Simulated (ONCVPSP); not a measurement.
**Pseudopotential generation for copper: ONCV, LDA (Perdew-Wang 92)**

Task: generate the file, and judge it by its errors in other configurations, its logarithmic derivatives, its ghosts and its cutoff.

The numbers are computed with ONCVPSP 4.0.1.1 (patched build) (LDA (Perdew-Wang 92), scalar-relativistic, spin-unpolarised reference atom).

## (1) The design

Typed settings, in words:

```
element                 : copper (Cu, Z = 29)
type                    : optimised norm-conserving Vanderbilt (ONCV)
frozen core             : [Ne]
valence charge          : 19
reference configuration : 3s2 3p6 3d10 4s1
partial waves           : 3s+4s: rc 1.30 bohr, ncon 4, nbas 7, qcut 11 1/bohr, 2 projectors; 3p: rc 0.85 bohr, ncon 5, nbas 8, qcut 15 1/bohr, 2 projectors, debl 2.6 Ha; 3d: rc 1.30 bohr, ncon 5, nbas 10, qcut 14.2 1/bohr, 2 projectors, debl 3.1 Ha
local potential         : polynomial inside 0.55 bohr (lpopt 5, dvloc0 6 Ha)
core correction         : Teter function, fcfact 1.75, rcfact 1.3
```

## (2) Generation

Contents of Cu.dat:

```
# ATOM AND REFERENCE CONFIGURATION
# atsym  z   nc   nv     iexc    psfile
  Cu 29.00    3    4  -001012      upf
#
#   n    l    f
    1    0    2.00
    2    0    2.00
    2    1    6.00
    3    0    2.00
    3    1    6.00
    3    2   10.00
    4    0    1.00
#
# PSEUDOPOTENTIAL AND OPTIMIZATION
# lmax
    2
#
#   l,   rc,      ep,       ncon, nbas, qcut
    0    1.30    0.00    4    7   11.00
    1    0.85    0.00    5    8   15.00
    2    1.30    0.00    5   10   14.20
#
# LOCAL POTENTIAL
# lloc, lpopt,  rc(5),   dvloc0
    4    5    0.55    6.00
#
# VANDERBILT-KLEINMAN-BYLANDER PROJECTORs
# l, nproj, debl
    0    2    0.90
    1    2    2.60
    2    2    3.10
#
# MODEL CORE CHARGE
# icmod, fcfact, rcfact
    3    1.75    1.30
#
# LOG DERIVATIVE ANALYSIS
# epsh1, epsh2, depsh
   -6.00    5.00    0.04
#
# OUTPUT GRID
# rlmax, drl
    6.00    0.01
#
# TEST CONFIGURATIONS
# ncnf
    4
# nvcnf
#   n    l    f
    4
    3    0    2.00
    3    1    6.00
    3    2   10.00
    4    0    0.00
#
    4
    3    0    2.00
    3    1    6.00
    3    2    9.00
    4    0    0.00
#
    4
    3    0    2.00
    3    1    6.00
    3    2    8.00
    4    0    0.00
#
    4
    3    0    2.00
    3    1    6.00
    3    2    9.00
    4    0    2.00
#
```

Launch:

```console
$ oncvpsp.x < Cu.dat > Cu.out
```

The output, Cu.out (without the consistency checks and plot data):

```text
ONCVPSP  (Optimized Norm-Conservinng Vanderbilt PSeudopotential)
scalar-relativistic version 4.0.1.1, modified

#   n    l    f        energy (Ha)
    1    0    2.00    -3.2461996E+02
    2    0    2.00    -3.8968717E+01
    2    1    6.00    -3.3678021E+01
    3    0    2.00    -4.1949477E+00
    3    1    6.00    -2.6471307E+00
    3    2   10.00    -1.9566612E-01
    4    0    1.00    -1.7853985E-01

Reference configufation results
  iterations    39
  all-electron total energy (Ha)   -1.65226354D+03

Begin loop to  construct optimized pseudo wave functions
and semi-local pseudopoentials for all angular momenta

Calculating optimized projector #   1

 for l=   0

    Fraction of norm inside rc  0.968247
    Optimizing pswf for qcut=  11.01 a_B^-1,  ecut=  60.61 Ha
    Residual kinetic energy error=  1.08D-07 Ha

    Energy error per electron        Cutoff
         Ha          eV             Ha
         0.01000     0.27211       14.20
         0.00100     0.02721       33.46
         0.00010     0.00272       42.13
         0.00001     0.00027       48.74

Calculating optimized projector #   2

 for l=   0

    Fraction of norm inside rc  0.043240
    Optimizing pswf for qcut=  11.01 a_B^-1,  ecut=  60.61 Ha
    Residual kinetic energy error=  8.99D-08 Ha

    Energy error per electron        Cutoff
         Ha          eV             Ha
         0.01000     0.27211        8.87
         0.00100     0.02721       27.32
         0.00010     0.00272       39.51
         0.00001     0.00027       48.08

WARNING wellstate: negative energy specified for n= 4 l=  1
WARNING scattering state with energy  0.25000000
WARNING will be used for the first projector

   Wellstate for l =  1  n =  4
     eigenvalue =   0.2500
     asymptotic potential =   0.7500
     half-point radius =  3.4956

Calculating optimized projector #   1

 for l=   1

    Fraction of norm inside rc  0.682916
    Optimizing pswf for qcut=  15.02 a_B^-1,  ecut= 112.81 Ha
    Residual kinetic energy error=  5.65D-05 Ha

    Energy error per electron        Cutoff
         Ha          eV             Ha
         0.01000     0.27211       40.21
         0.00100     0.02721       86.40
         0.00010     0.00272      107.46
         0.00001     0.00027      243.91

Calculating optimized projector #   2

 for l=   1

    Fraction of norm inside rc  0.033895
    Optimizing pswf for qcut=  15.02 a_B^-1,  ecut= 112.81 Ha
    Residual kinetic energy error=  4.33D-06 Ha

    Energy error per electron        Cutoff
         Ha          eV             Ha
         0.01000     0.27211       24.75
         0.00100     0.02721       38.20
         0.00010     0.00272       86.52
         0.00001     0.00027      106.84

   Wellstate for l =  2  n =  5
     eigenvalue =   2.9043
     asymptotic potential =   3.4043
     half-point radius =  2.9246

Calculating optimized projector #   1

 for l=   2

    Fraction of norm inside rc  0.748753
    Optimizing pswf for qcut=  14.19 a_B^-1,  ecut= 100.65 Ha
    Residual kinetic energy error=  1.32D-05 Ha

    Energy error per electron        Cutoff
         Ha          eV             Ha
         0.01000     0.27211       61.59
         0.00100     0.02721       73.66
         0.00010     0.00272       83.99
         0.00001     0.00027      218.07

Calculating optimized projector #   2

 for l=   2

    Fraction of norm inside rc  0.091116
    Optimizing pswf for qcut=  14.19 a_B^-1,  ecut= 100.65 Ha
    Residual kinetic energy error=  1.18D-06 Ha

    Energy error per electron        Cutoff
         Ha          eV             Ha
         0.01000     0.27211       60.07
         0.00100     0.02721       73.89
         0.00010     0.00272       85.14
         0.00001     0.00027       93.10

Construct Vanderbilt / Kleinmman-Bylander projectors

B matrix Hermiticity error, ll=   0
   1   2    4.2310E-04

  Orthonormal projector coefficients  2.4276E+01  3.0816E+00

B matrix Hermiticity error, ll=   1
   1   2    3.5875E-04

  Orthonormal projector coefficients  1.6828E+01  2.1465E+00

B matrix Hermiticity error, ll=   2
   1   2   -3.2866E-04

  Orthonormal projector coefficients -6.2900E+00 -3.9917E+00

Model core correction analysis
  based on d2Exc/dn_idn_j

d2excae - all-electron derivatives

   -4.111604D-02   -3.848420D-02   -2.743010D-02   -1.784614D-03
   -3.848430D-02   -3.698857D-02   -2.694409D-02   -2.188155D-03
   -2.743036D-02   -2.694427D-02   -2.406293D-02   -7.434485D-03
   -1.784612D-03   -2.188100D-03   -7.431552D-03   -3.348891D-02

d2excps - pseudofunction derivatives with no core correction

   -4.969061D-02   -4.138706D-02   -2.989789D-02   -2.324434D-03
   -4.138762D-02   -3.964185D-02   -3.029651D-02   -2.336315D-03
   -2.989826D-02   -3.029670D-02   -2.602779D-02   -7.477080D-03
   -2.324583D-03   -2.336265D-03   -7.474147D-03   -3.351904D-02

rms 2nd derivative error    2.921569E-03

rmatch, rhocmatch    0.3563   71.4798

Teter function model core charge with specified parameters

d2excps - pseudofunction derivatives with core correction

   -4.344345D-02   -3.922622D-02   -2.896594D-02   -2.010263D-03
   -3.922628D-02   -3.855579D-02   -2.974899D-02   -2.230371D-03
   -2.896613D-02   -2.974915D-02   -2.573200D-02   -7.432230D-03
   -2.010270D-03   -2.230316D-03   -7.429297D-03   -3.350321D-02

rms 2nd derivative error    1.421218E-03

Pseudoatom total energy -194.920967

Diagnostic tests using Vanderbilt-Kleinman-Bylander pseudopotentials
  1 or more projectors used as specified by nproj input data

   l    rcore       rmatch      e in        delta e   norm test  slope test

   0   1.3049077   1.3445275  -4.1949477   0.0000071   1.0002386   1.0002137
   0   1.3049077   1.3445275  -0.1785398   0.0000039   1.0000364   1.0000286

   1   0.8533421   0.8792514  -2.6471307  -0.0000468   1.0002148   1.0002771
   1   0.8533421   0.8792514   0.2500000   0.0000438   1.0004818   1.0004818

   2   1.3049077   1.3445275  -0.1956661  -0.0000034   1.0001160   1.0001231
   2   1.3049077   1.3445275   2.9043339   0.0000751   1.0002460   1.0002460

 Testing for bound ghosts
   n   l    E NL Schr. Eq   E Basis Diag.   E Cutoff

   1   0       -4.194941       -4.194889    111.88
   2   0       -0.178536       -0.041072    111.88

   2   1       -2.647178       -2.644706    415.25

   3   2       -0.195670       -0.189445    325.52

 Testing for highly-localized positive-energy ghosts
       l    <radius>/rc     E Basis Diag.   E Cutoff

       0        0.855881       12.886920    111.88  WARNING - GHOST(+)

Test configuration 0

   n   l     f        eae           eps        diff
   1   0  2.0000 -324.61996195
   2   0  2.0000  -38.96871653
   2   1  6.0000  -33.67802090
   3   0  2.0000   -4.19494765   -4.19494054    7.11D-06
   3   1  6.0000   -2.64713068   -2.64717752   -4.68D-05
   3   2 10.0000   -0.19566612   -0.19566953   -3.40D-06
   4   0  1.0000   -0.17853985   -0.17853590    3.94D-06

    Total energies and differences
      AE_ref= -1.65226354D+03  AE_tst= -1.65226354D+03  dif=  0.00D+00
      PS_ref= -1.94920967D+02  PS_tst= -1.94920967D+02  dif=  1.12D-11
      PSP excitation error= -1.12D-11

Test configuration 1

   n   l     f        eae           eps        diff
   1   0  2.0000 -324.93950587
   2   0  2.0000  -39.27851046
   2   1  6.0000  -33.98869132
   3   0  2.0000   -4.51415194   -4.51361579    5.36D-04
   3   1  6.0000   -2.96742625   -2.96694418    4.82D-04
   3   2 10.0000   -0.51474213   -0.51480376   -6.16D-05

    Total energies and differences
      AE_ref= -1.65226354D+03  AE_tst= -1.65195377D+03  dif=  3.10D-01
      PS_ref= -1.94920967D+02  PS_tst= -1.94611304D+02  dif=  3.10D-01
      PSP excitation error=  1.00D-04

Test configuration 2

   n   l     f        eae           eps        diff
   1   0  2.0000 -325.56606652
   2   0  2.0000  -39.91728589
   2   1  6.0000  -34.62600406
   3   0  2.0000   -5.13741963   -5.13772943   -3.10D-04
   3   1  6.0000   -3.58579148   -3.58596402   -1.73D-04
   3   2  9.0000   -1.10195248   -1.10184863    1.04D-04

    Total energies and differences
      AE_ref= -1.65226354D+03  AE_tst= -1.65115671D+03  dif=  1.11D+00
      PS_ref= -1.94920967D+02  PS_tst= -1.93814125D+02  dif=  1.11D+00
      PSP excitation error= -1.19D-05

Test configuration 3

psatom: WARNING lschvkbb convergence error n,l,iter=   3   2   3
ea(ii),et,emin,emax -1.956695E-01 -2.152365E-01 -2.152365E-01 -2.152365E-01
run_config: WARNING for fully non-local PS atom, stg. 1
 WARNING no output for configuration 4

Test configuration 4

   n   l     f        eae           eps        diff
   1   0  2.0000 -324.81129017
   2   0  2.0000  -39.18129372
   2   1  6.0000  -33.88838731
   3   0  2.0000   -4.38840659   -4.38880463   -3.98D-04
   3   1  6.0000   -2.83605726   -2.83663852   -5.81D-04
   3   2  9.0000   -0.35991576   -0.35930913    6.07D-04
   4   0  2.0000   -0.22200894   -0.22214538   -1.36D-04

    Total energies and differences
      AE_ref= -1.65226354D+03  AE_tst= -1.65218958D+03  dif=  7.40D-02
      PS_ref= -1.94920967D+02  PS_tst= -1.94847340D+02  dif=  7.36D-02
      PSP excitation error=  3.28D-04
```

Wall time 2.9 s (1 thread of Intel Xeon 6975P-C, shared host).

The projector energies used in the p channel were -2.647, 0.250 Ha; the program set a typed value aside.

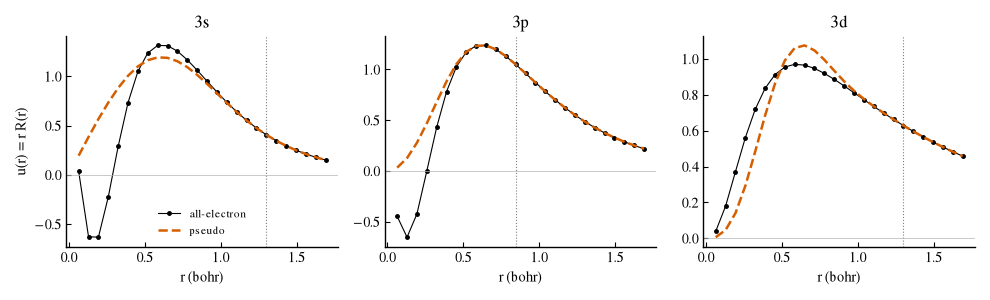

All-electron and pseudo partial waves (3s, 3p, 3d), with the matching radii dotted. The curves join 26 sampled radii, too few to resolve the innermost nodes.

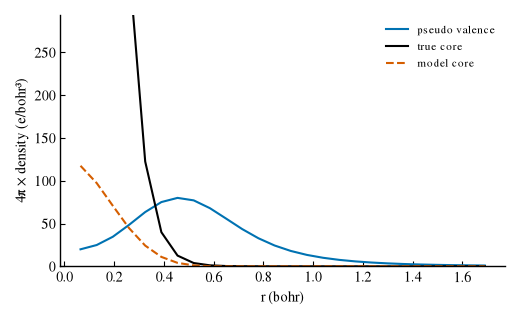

Valence density, true core and model core. The true core is left out near the nucleus, where the program caps it.

## (3) Transferability, from the output's test configurations

1 test gave no usable energy difference (3s2 3p6 3d8 4s0).

Energies count from the reference configuration 3s2 3p6 3d10 4s1; the error is all-electron less pseudo.

| valence configuration | charge | ΔE all-electron (eV) | error AE − PS (meV) |
| --- | --- | --- | --- |
| 3s2 3p6 3d10 4s0 | +1 | 8.429 | +2.7 |
| 3s2 3p6 3d9 4s0 | +2 | 30.118 | -0.3 |
| 3s2 3p6 3d9 4s2 | 0 | 2.012 | +8.9 |

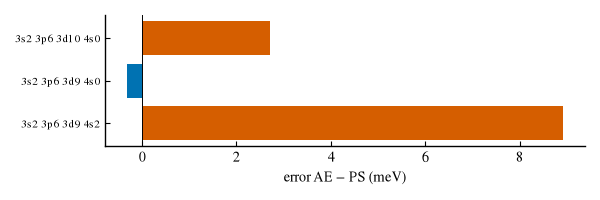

Error of the potential in each test configuration.

## (4) Does it scatter like the atom?

Taken from the files of the generation run. The phase is arctan(r·R′/R) of the radial function R, unwrapped, with energies in Ha. A pole is an energy at which the radial function vanishes at the test radius. The pseudo phase is shifted by a multiple of π to meet the all-electron one at the reference energy. Levels narrower than the energy grid can be missing from the poles. The last column is the largest difference on the grid between −0.5 and +0.5 Ha.

| channel | radius (bohr) | reference (Ha) | poles AE | poles PS | window around the reference with phases within 0.05 rad (Ha) | largest difference near zero (rad) |
| --- | --- | --- | --- | --- | --- | --- |
| s | 1.32 | -0.18 | -3.79 | -3.79 | the whole range | 0.000 |
| p | 0.86 | -2.65 | 1.92 | 1.92 | the whole range | 0.000 |
| d | 1.32 | -0.20 | 0.61 | 0.61 | the whole range | 0.000 |

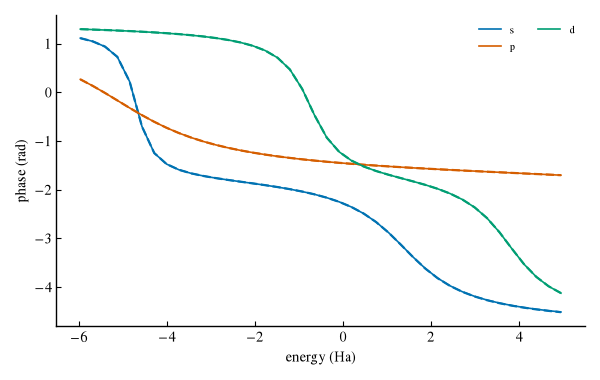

All-electron (solid) and pseudo (dashed) phases against energy.

## (5) Plane-wave cutoff and ghosts

From the same output: the cutoffs (Ha) at which the residual kinetic energy of the hardest occupied pseudo-wave falls to 1 and 0.1 mHa per electron are 86 Ha and 107 Ha.

The program's own ghost test: no bound ghost flagged; GHOST(+) flagged for s at 350.7 eV.

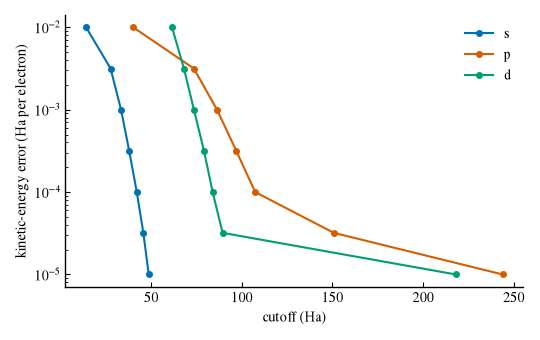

Convergence profile of the first projector's wave in each channel.

## (6) What came out

| quantity | value |
| --- | --- |
| cutoffs for 1 and 0.1 mHa per electron, occupied waves | 86 Ha and 107 Ha |
| bound ghosts | none found |
| GHOST(+) flags | s at 351 eV |
| largest test error (AE − PS) | +8.9 meV, for 3s2 3p6 3d9 4s2 (1 test unsolved) |
| largest phase difference near zero energy, channels read | 0.000 rad |
| rms error of d²Exc/dn², without and with the model core | 2.92 and 1.42 mHa |
| projector energies reset by the program | p: -2.647, 0.250 Ha |

In words: By total energies transferability is good where solved: the largest error is 8.9 meV on 2.0 eV, for 3s2 3p6 3d9 4s2. Of the tests 1 gave no usable energy difference, which is a warning in itself. By its cutoff, 86 Ha for the looser tolerance, it is very hard. At the looser tolerance the 3p wave is the slowest; 3d needs 74 Ha. It is free of bound ghosts as far as tested. Near zero energy the phases of the channels with partial waves agree within 0.001 rad. The program also flags highly localised states, GHOST(+) (s). All of this concerns the isolated atom, not yet a solid.
